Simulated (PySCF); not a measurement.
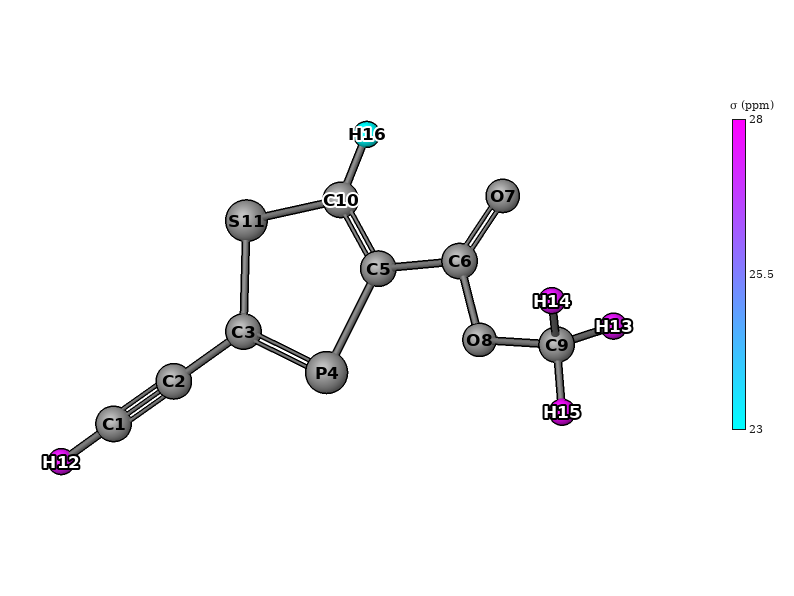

Atoms are coloured by their isotropic NMR shieldings (H only, the others grey). The computed structure is the end point of a GFN2-xTB optimisation. No frequency run is at hand to confirm it as a minimum. Method: GIAO PBE0/pcSseg-1 NMR shielding, non-relativistic, gas phase (PySCF 2.14.0).

**Which H atom is the most shielded (lowest chemical shift)?**

H15 (27.79 ppm).

**Which H atom is the least shielded (highest chemical shift)?**

H16 (23.01 ppm).

**How wide is the range of H shifts?**

4.78 ppm.

List the isotropic NMR shieldings of the H atoms.

```
atom  σ (ppm)
 H12    27.59
 H13    27.56
 H14    27.55
 H15    27.79
 H16    23.01
```

The geometry is semi-empirical. Around P such bond lengths and angles can be off by a tenth of an ångström or more and by several degrees, and values that hang on the shape move with them.

Timing: the PBE0/pcSseg-1 NMR shielding run behind this (16 atoms in its input) took 2.6 min on one thread (processor not recorded).
